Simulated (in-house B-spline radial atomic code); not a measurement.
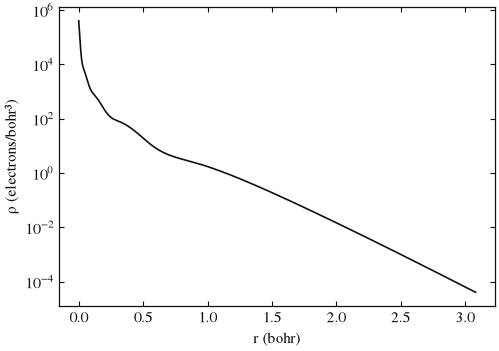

Po⁸⁺ (Z = 84, 76 electrons); electrons: [Xe] 4f14 5d8 (high spin). Computed with an in-house B-spline radial code: non-relativistic LDA (Slater, PW92), spin-polarised, spherical fractional occupations, point nucleus, basis-set limit.

```
Z = 84
electrons = 76.0
configuration = [Xe] 4f14 5d8
hamiltonian = nr
method = lda,pw
spin_polarised = True
```

Launched within a batch that task.json describes:
```bash
python run_scf.py task.json out
```

The plot shows the electron density ρ(r) on a logarithmic scale.

Describe it and give its main numbers.

Answer. The density falls from 410000 electrons/bohr³ at the inner end (r = 0.00024 bohr) to 0.001 at r = 2.50 bohr, a common measure of the size of an atom or ion. At the nucleus d ln ρ/dr is −170 per bohr, near the cusp value −2Z = −168. The steps in the slope mark the shells; the radial density has its minima at 0.023, 0.094 and 0.25 bohr.

Timing: the calculation behind this took 0.2 s of wall time on one thread (processor not recorded).
